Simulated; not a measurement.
# Molecular dynamics of SiNH₆Cl (part 1 of 3)

System: SiNH₆Cl.
Method: RKS PBE-D4/def2-SVP.

It belongs to a series of runs on one base structure; here: dynamics from the highest image of the converged band. Figures and captions count atoms from 1; the log counts them from 0 in places.

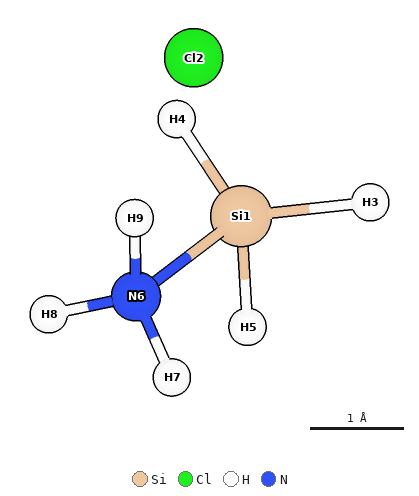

The structure as given in the input (ball-and-stick view, seen at a tilt; atoms are numbered from 1 in the order of the input).

The input:
```yaml
crystal:
  periodic: [false, false, false]
  atoms:
    - { symbol: Si, position_ang: [-0.299166, 0.071064, -0.105918] }
    - { symbol: Cl, position_ang: [0.215257, 0.675177, 2.477613] }
    - { symbol: H, position_ang: [0.740326, -0.967536, 0.14309] }
    - { symbol: H, position_ang: [0.020906, 1.514594, -0.296066] }
    - { symbol: H, position_ang: [-0.931107, -0.344878, -1.431626] }
    - { symbol: "N", position_ang: [-1.882808, -0.223967, 0.926409] }
    - { symbol: H, position_ang: [-2.251409, -1.18546, 0.864954] }
    - { symbol: H, position_ang: [-2.644522, 0.431941, 0.695663] }
    - { symbol: H, position_ang: [-1.417976, 0.029065, 1.900881] }
basis:
  gaussian: { orbitals: def2-SVP }
hamiltonian:
  xc: pbe
  dispersion: d4
md:
  timestep: 0.5
  n_steps: 200
  ensemble: nve
  temperature: 100.0
  initial_velocities: maxwell_boltzmann
  seed: 8285
```

Command:
```bash
dft run input.yaml --threads 2 --pin off --max-ram 3072MiB --backend cpu --events-out ev --progress --plain --runs-dir out
```

Log:
```
Engine: dft, aarch64-unknown-linux-gnu
Functional definition: PBE
  parameter kappa = 0.804
  parameter beta = 0.06672455060314922
  exchange = pbe_x(kappa = kappa, mu = beta*pi^2/3)
  correlation = pbe_c(beta = beta)
911 factors; their error is unknown
mean field evaluation 1: about -21964.5919 eV, gradient 4.9e1 eV
mean field evaluation 2: about -21956.6573 eV, gradient 7.6e1 eV
mean field evaluation 4: about -21969.4327 eV, gradient 3.8e0 eV
mean field evaluation 8: about -21969.4709 eV, gradient 3.2e-2 eV
mean field evaluation 16: about -21969.4101 eV, gradient 2.1e-5 eV
mean field -21969.41009464 eV, -807.3609295770 hartree, gradient 2.1e-5 eV, S^2 0.000000; 0 other end points of the search recorded, 0 dependent functions left out
the calculation of the forces begins
reference -21969.41012588 eV, -807.3609307249 hartree; 22, 22 occupied and 58, 58 virtual orbitals, 911 factors
md step     0: t =     0.00 fs  T =   100.0 K  F+E_penalty+E_count = -21969.57607074 eV  E_kin = 0.090482 eV  conserved = -21969.48558874 eV  (25 SCF iters)
these checks for a lower state are left out or cut short: starts, cluster_reference, orbital_swaps, neighbouring_geometries, increment
911 factors; their error is unknown
mean field -21969.40773462 eV, -807.3608428480 hartree, gradient 7.6e-6 eV, S^2 0.000000; 0 other end points of the search recorded, 0 dependent functions left out
the calculation of the forces begins
reference -21969.40776593 eV, -807.3608439985 hartree; 22, 22 occupied and 58, 58 virtual orbitals, 911 factors
md step     1: t =     0.50 fs  T =    97.4 K  F+E_penalty+E_count = -21969.57366588 eV  E_kin = 0.088124 eV  conserved = -21969.48554180 eV  (29 SCF iters)
[... from here on the SCF iterations and repeated set-up lines of each step are left out, up to the last step ...]
md step     2: t =     1.00 fs  T =    89.9 K  F+E_penalty+E_count = -21969.56672986 eV  E_kin = 0.081302 eV  conserved = -21969.48542741 eV  (29 SCF iters)
md step     3: t =     1.50 fs  T =    79.3 K  F+E_penalty+E_count = -21969.55704261 eV  E_kin = 0.071759 eV  conserved = -21969.48528399 eV  (29 SCF iters)
md step     4: t =     2.00 fs  T =    68.2 K  F+E_penalty+E_count = -21969.54685552 eV  E_kin = 0.061703 eV  conserved = -21969.48515258 eV  (29 SCF iters)
md step     5: t =     2.50 fs  T =    58.8 K  F+E_penalty+E_count = -21969.53824154 eV  E_kin = 0.053175 eV  conserved = -21969.48506605 eV  (28 SCF iters)
md step     6: t =     3.00 fs  T =    52.5 K  F+E_penalty+E_count = -21969.53257016 eV  E_kin = 0.047528 eV  conserved = -21969.48504235 eV  (29 SCF iters)
md step     7: t =     3.50 fs  T =    49.9 K  F+E_penalty+E_count = -21969.53021876 eV  E_kin = 0.045137 eV  conserved = -21969.48508166 eV  (29 SCF iters)
md step     8: t =     4.00 fs  T =    50.2 K  F+E_penalty+E_count = -21969.53057057 eV  E_kin = 0.045404 eV  conserved = -21969.48516675 eV  (29 SCF iters)
md step     9: t =     4.50 fs  T =    52.0 K  F+E_penalty+E_count = -21969.53229506 eV  E_kin = 0.047029 eV  conserved = -21969.48526616 eV  (29 SCF iters)
md step    10: t =     5.00 fs  T =    53.6 K  F+E_penalty+E_count = -21969.53384897 eV  E_kin = 0.048506 eV  conserved = -21969.48534265 eV  (29 SCF iters)
md step    11: t =     5.50 fs  T =    53.8 K  F+E_penalty+E_count = -21969.53405908 eV  E_kin = 0.048693 eV  conserved = -21969.48536633 eV  (29 SCF iters)
md step    12: t =     6.00 fs  T =    52.2 K  F+E_penalty+E_count = -21969.53257929 eV  E_kin = 0.047250 eV  conserved = -21969.48532901 eV  (29 SCF iters)
md step    13: t =     6.50 fs  T =    49.5 K  F+E_penalty+E_count = -21969.53000396 eV  E_kin = 0.044752 eV  conserved = -21969.48525195 eV  (29 SCF iters)
md step    14: t =     7.00 fs  T =    46.8 K  F+E_penalty+E_count = -21969.52752858 eV  E_kin = 0.042349 eV  conserved = -21969.48517929 eV  (29 SCF iters)
md step    15: t =     7.50 fs  T =    45.4 K  F+E_penalty+E_count = -21969.52627191 eV  E_kin = 0.041117 eV  conserved = -21969.48515504 eV  (29 SCF iters)
md step    16: t =     8.00 fs  T =    45.8 K  F+E_penalty+E_count = -21969.52660545 eV  E_kin = 0.041409 eV  conserved = -21969.48519690 eV  (29 SCF iters)
md step    17: t =     8.50 fs  T =    47.1 K  F+E_penalty+E_count = -21969.52788467 eV  E_kin = 0.042600 eV  conserved = -21969.48528476 eV  (26 SCF iters)
md step    18: t =     9.00 fs  T =    48.0 K  F+E_penalty+E_count = -21969.52875844 eV  E_kin = 0.043388 eV  conserved = -21969.48537088 eV  (29 SCF iters)
md step    19: t =     9.50 fs  T =    46.9 K  F+E_penalty+E_count = -21969.52788990 eV  E_kin = 0.042481 eV  conserved = -21969.48540893 eV  (29 SCF iters)
md step    20: t =    10.00 fs  T =    43.4 K  F+E_penalty+E_count = -21969.52467592 eV  E_kin = 0.039300 eV  conserved = -21969.48537620 eV  (29 SCF iters)
md step    21: t =    10.50 fs  T =    37.9 K  F+E_penalty+E_count = -21969.51960346 eV  E_kin = 0.034321 eV  conserved = -21969.48528254 eV  (29 SCF iters)
md step    22: t =    11.00 fs  T =    32.0 K  F+E_penalty+E_count = -21969.51410763 eV  E_kin = 0.028945 eV  conserved = -21969.48516252 eV  (29 SCF iters)
md step    23: t =    11.50 fs  T =    27.6 K  F+E_penalty+E_count = -21969.51004870 eV  E_kin = 0.024991 eV  conserved = -21969.48505802 eV  (29 SCF iters)
md step    24: t =    12.00 fs  T =    26.6 K  F+E_penalty+E_count = -21969.50905740 eV  E_kin = 0.024054 eV  conserved = -21969.48500373 eV  (29 SCF iters)
md step    25: t =    12.50 fs  T =    29.8 K  F+E_penalty+E_count = -21969.51198406 eV  E_kin = 0.026967 eV  conserved = -21969.48501754 eV  (29 SCF iters)
md step    26: t =    13.00 fs  T =    37.0 K  F+E_penalty+E_count = -21969.51860642 eV  E_kin = 0.033508 eV  conserved = -21969.48509798 eV  (29 SCF iters)
md step    27: t =    13.50 fs  T =    46.9 K  F+E_penalty+E_count = -21969.52765203 eV  E_kin = 0.042428 eV  conserved = -21969.48522451 eV  (28 SCF iters)
md step    28: t =    14.00 fs  T =    57.2 K  F+E_penalty+E_count = -21969.53712220 eV  E_kin = 0.051759 eV  conserved = -21969.48536272 eV  (29 SCF iters)
md step    29: t =    14.50 fs  T =    65.6 K  F+E_penalty+E_count = -21969.54484167 eV  E_kin = 0.059370 eV  conserved = -21969.48547163 eV  (28 SCF iters)
md step    30: t =    15.00 fs  T =    70.3 K  F+E_penalty+E_count = -21969.54910720 eV  E_kin = 0.063592 eV  conserved = -21969.48551524 eV  (29 SCF iters)
md step    31: t =    15.50 fs  T =    70.5 K  F+E_penalty+E_count = -21969.54924903 eV  E_kin = 0.063772 eV  conserved = -21969.48547659 eV  (29 SCF iters)
md step    32: t =    16.00 fs  T =    66.9 K  F+E_penalty+E_count = -21969.54588702 eV  E_kin = 0.060519 eV  conserved = -21969.48536785 eV  (28 SCF iters)
md step    33: t =    16.50 fs  T =    61.3 K  F+E_penalty+E_count = -21969.54072252 eV  E_kin = 0.055491 eV  conserved = -21969.48523188 eV  (29 SCF iters)
md step    34: t =    17.00 fs  T =    56.1 K  F+E_penalty+E_count = -21969.53587306 eV  E_kin = 0.050748 eV  conserved = -21969.48512512 eV  (29 SCF iters)
md step    35: t =    17.50 fs  T =    53.0 K  F+E_penalty+E_count = -21969.53300844 eV  E_kin = 0.047920 eV  conserved = -21969.48508883 eV  (29 SCF iters)
md step    36: t =    18.00 fs  T =    52.6 K  F+E_penalty+E_count = -21969.53270631 eV  E_kin = 0.047577 eV  conserved = -21969.48512947 eV  (26 SCF iters)
md step    37: t =    18.50 fs  T =    54.3 K  F+E_penalty+E_count = -21969.53435184 eV  E_kin = 0.049135 eV  conserved = -21969.48521649 eV  (29 SCF iters)
md step    38: t =    19.00 fs  T =    56.7 K  F+E_penalty+E_count = -21969.53660809 eV  E_kin = 0.051308 eV  conserved = -21969.48530046 eV  (29 SCF iters)
md step    39: t =    19.50 fs  T =    58.4 K  F+E_penalty+E_count = -21969.53816633 eV  E_kin = 0.052825 eV  conserved = -21969.48534161 eV  (29 SCF iters)
md step    40: t =    20.00 fs  T =    58.6 K  F+E_penalty+E_count = -21969.53836412 eV  E_kin = 0.053037 eV  conserved = -21969.48532665 eV  (29 SCF iters)
md step    41: t =    20.50 fs  T =    57.6 K  F+E_penalty+E_count = -21969.53740589 eV  E_kin = 0.052137 eV  conserved = -21969.48526927 eV  (29 SCF iters)
md step    42: t =    21.00 fs  T =    56.3 K  F+E_penalty+E_count = -21969.53616419 eV  E_kin = 0.050965 eV  conserved = -21969.48519943 eV  (29 SCF iters)
md step    43: t =    21.50 fs  T =    55.9 K  F+E_penalty+E_count = -21969.53572129 eV  E_kin = 0.050573 eV  conserved = -21969.48514831 eV  (29 SCF iters)
md step    44: t =    22.00 fs  T =    57.2 K  F+E_penalty+E_count = -21969.53687209 eV  E_kin = 0.051732 eV  conserved = -21969.48513997 eV  (29 SCF iters)
md step    45: t =    22.50 fs  T =    60.3 K  F+E_penalty+E_count = -21969.53975283 eV  E_kin = 0.054571 eV  conserved = -21969.48518231 eV  (28 SCF iters)
md step    46: t =    23.00 fs  T =    64.6 K  F+E_penalty+E_count = -21969.54370545 eV  E_kin = 0.058438 eV  conserved = -21969.48526794 eV  (29 SCF iters)
md step    47: t =    23.50 fs  T =    68.6 K  F+E_penalty+E_count = -21969.54739878 eV  E_kin = 0.062025 eV  conserved = -21969.48537328 eV  (29 SCF iters)
md step    48: t =    24.00 fs  T =    70.4 K  F+E_penalty+E_count = -21969.54919533 eV  E_kin = 0.063730 eV  conserved = -21969.48546540 eV  (29 SCF iters)
md step    49: t =    24.50 fs  T =    68.7 K  F+E_penalty+E_count = -21969.54768271 eV  E_kin = 0.062175 eV  conserved = -21969.48550796 eV  (29 SCF iters)
md step    50: t =    25.00 fs  T =    62.7 K  F+E_penalty+E_count = -21969.54224277 eV  E_kin = 0.056769 eV  conserved = -21969.48547408 eV  (29 SCF iters)
md step    51: t =    25.50 fs  T =    53.2 K  F+E_penalty+E_count = -21969.53345824 eV  E_kin = 0.048097 eV  conserved = -21969.48536094 eV  (29 SCF iters)
md step    52: t =    26.00 fs  T =    41.9 K  F+E_penalty+E_count = -21969.52314016 eV  E_kin = 0.037942 eV  conserved = -21969.48519771 eV  (29 SCF iters)
md step    53: t =    26.50 fs  T =    31.8 K  F+E_penalty+E_count = -21969.51385555 eV  E_kin = 0.028814 eV  conserved = -21969.48504119 eV  (29 SCF iters)
md step    54: t =    27.00 fs  T =    25.5 K  F+E_penalty+E_count = -21969.50804712 eV  E_kin = 0.023095 eV  conserved = -21969.48495235 eV  (26 SCF iters)
md step    55: t =    27.50 fs  T =    24.5 K  F+E_penalty+E_count = -21969.50709808 eV  E_kin = 0.022132 eV  conserved = -21969.48496632 eV  (21 SCF iters)
md step    56: t =    28.00 fs  T =    28.4 K  F+E_penalty+E_count = -21969.51079553 eV  E_kin = 0.025722 eV  conserved = -21969.48507359 eV  (21 SCF iters)
md step    57: t =    28.50 fs  T =    35.6 K  F+E_penalty+E_count = -21969.51747405 eV  E_kin = 0.032248 eV  conserved = -21969.48522599 eV  (29 SCF iters)
md step    58: t =    29.00 fs  T =    43.5 K  F+E_penalty+E_count = -21969.52475246 eV  E_kin = 0.039390 eV  conserved = -21969.48536215 eV  (29 SCF iters)
md step    59: t =    29.50 fs  T =    49.8 K  F+E_penalty+E_count = -21969.53047559 eV  E_kin = 0.045038 eV  conserved = -21969.48543712 eV  (29 SCF iters)
md step    60: t =    30.00 fs  T =    53.0 K  F+E_penalty+E_count = -21969.53342263 eV  E_kin = 0.047986 eV  conserved = -21969.48543677 eV  (29 SCF iters)
md step    61: t =    30.50 fs  T =    53.2 K  F+E_penalty+E_count = -21969.53354534 eV  E_kin = 0.048169 eV  conserved = -21969.48537628 eV  (29 SCF iters)
md step    62: t =    31.00 fs  T =    51.4 K  F+E_penalty+E_count = -21969.53175074 eV  E_kin = 0.046463 eV  conserved = -21969.48528727 eV  (29 SCF iters)
md step    63: t =    31.50 fs  T =    48.9 K  F+E_penalty+E_count = -21969.52941233 eV  E_kin = 0.044208 eV  conserved = -21969.48520452 eV  (29 SCF iters)
md step    64: t =    32.00 fs  T =    47.2 K  F+E_penalty+E_count = -21969.52782352 eV  E_kin = 0.042669 eV  conserved = -21969.48515459 eV  (29 SCF iters)
md step    65: t =    32.50 fs  T =    47.1 K  F+E_penalty+E_count = -21969.52776722 eV  E_kin = 0.042615 eV  conserved = -21969.48515186 eV  (29 SCF iters)
md step    66: t =    33.00 fs  T =    48.7 K  F+E_penalty+E_count = -21969.52929403 eV  E_kin = 0.044101 eV  conserved = -21969.48519326 eV  (29 SCF iters)
md step    67: t =    33.50 fs  T =    51.4 K  F+E_penalty+E_count = -21969.53175943 eV  E_kin = 0.046498 eV  conserved = -21969.48526190 eV  (29 SCF iters)
md step    68: t =    34.00 fs  T =    53.9 K  F+E_penalty+E_count = -21969.53409790 eV  E_kin = 0.048769 eV  conserved = -21969.48532902 eV  (29 SCF iters)
md step    69: t =    34.50 fs  T =    55.2 K  F+E_penalty+E_count = -21969.53527512 eV  E_kin = 0.049911 eV  conserved = -21969.48536408 eV  (29 SCF iters)
md step    70: t =    35.00 fs  T =    54.6 K  F+E_penalty+E_count = -21969.53477435 eV  E_kin = 0.049430 eV  conserved = -21969.48534460 eV  (29 SCF iters)
md step    71: t =    35.50 fs  T =    52.7 K  F+E_penalty+E_count = -21969.53292993 eV  E_kin = 0.047659 eV  conserved = -21969.48527091 eV  (29 SCF iters)
md step    72: t =    36.00 fs  T =    50.5 K  F+E_penalty+E_count = -21969.53090658 eV  E_kin = 0.045735 eV  conserved = -21969.48517163 eV  (29 SCF iters)
md step    73: t =    36.50 fs  T =    49.9 K  F+E_penalty+E_count = -21969.53024597 eV  E_kin = 0.045152 eV  conserved = -21969.48509447 eV  (26 SCF iters)
md step    74: t =    37.00 fs  T =    52.0 K  F+E_penalty+E_count = -21969.53212592 eV  E_kin = 0.047041 eV  conserved = -21969.48508505 eV  (28 SCF iters)
md step    75: t =    37.50 fs  T =    56.9 K  F+E_penalty+E_count = -21969.53668101 eV  E_kin = 0.051523 eV  conserved = -21969.48515770 eV  (29 SCF iters)
md step    76: t =    38.00 fs  T =    63.5 K  F+E_penalty+E_count = -21969.54278292 eV  E_kin = 0.057496 eV  conserved = -21969.48528676 eV  (29 SCF iters)
md step    77: t =    38.50 fs  T =    69.6 K  F+E_penalty+E_count = -21969.54843362 eV  E_kin = 0.063015 eV  conserved = -21969.48541820 eV  (29 SCF iters)
md step    78: t =    39.00 fs  T =    73.0 K  F+E_penalty+E_count = -21969.55158842 eV  E_kin = 0.066091 eV  conserved = -21969.48549777 eV  (29 SCF iters)
md step    79: t =    39.50 fs  T =    72.4 K  F+E_penalty+E_count = -21969.55099423 eV  E_kin = 0.065498 eV  conserved = -21969.48549574 eV  (29 SCF iters)
md step    80: t =    40.00 fs  T =    67.7 K  F+E_penalty+E_count = -21969.54666383 eV  E_kin = 0.061249 eV  conserved = -21969.48541480 eV  (29 SCF iters)
md step    81: t =    40.50 fs  T =    60.3 K  F+E_penalty+E_count = -21969.53983745 eV  E_kin = 0.054551 eV  conserved = -21969.48528615 eV  (29 SCF iters)
md step    82: t =    41.00 fs  T =    52.3 K  F+E_penalty+E_count = -21969.53251026 eV  E_kin = 0.047357 eV  conserved = -21969.48515363 eV  (29 SCF iters)
md step    83: t =    41.50 fs  T =    46.1 K  F+E_penalty+E_count = -21969.52675239 eV  E_kin = 0.041694 eV  conserved = -21969.48505800 eV  (29 SCF iters)
md step    84: t =    42.00 fs  T =    43.1 K  F+E_penalty+E_count = -21969.52406168 eV  E_kin = 0.039035 eV  conserved = -21969.48502632 eV  (29 SCF iters)
md step    85: t =    42.50 fs  T =    44.1 K  F+E_penalty+E_count = -21969.52493136 eV  E_kin = 0.039865 eV  conserved = -21969.48506600 eV  (29 SCF iters)
md step    86: t =    43.00 fs  T =    48.2 K  F+E_penalty+E_count = -21969.52873605 eV  E_kin = 0.043573 eV  conserved = -21969.48516279 eV  (29 SCF iters)
md step    87: t =    43.50 fs  T =    53.8 K  F+E_penalty+E_count = -21969.53395950 eV  E_kin = 0.048676 eV  conserved = -21969.48528398 eV  (29 SCF iters)
md step    88: t =    44.00 fs  T =    58.9 K  F+E_penalty+E_count = -21969.53870711 eV  E_kin = 0.053319 eV  conserved = -21969.48538800 eV  (28 SCF iters)
md step    89: t =    44.50 fs  T =    61.8 K  F+E_penalty+E_count = -21969.54136116 eV  E_kin = 0.055925 eV  conserved = -21969.48543644 eV  (28 SCF iters)
md step    90: t =    45.00 fs  T =    61.6 K  F+E_penalty+E_count = -21969.54117258 eV  E_kin = 0.055762 eV  conserved = -21969.48541025 eV  (28 SCF iters)
```

Cost: a run of the PBE-D4/def2-SVP dynamics calculation behind this (9 atoms in its input) took 9.8 min (wall time) on 2 threads of AMD EPYC 7571, with a peak memory of 0.13 GiB. The host was shared with other jobs. The program was a development build.
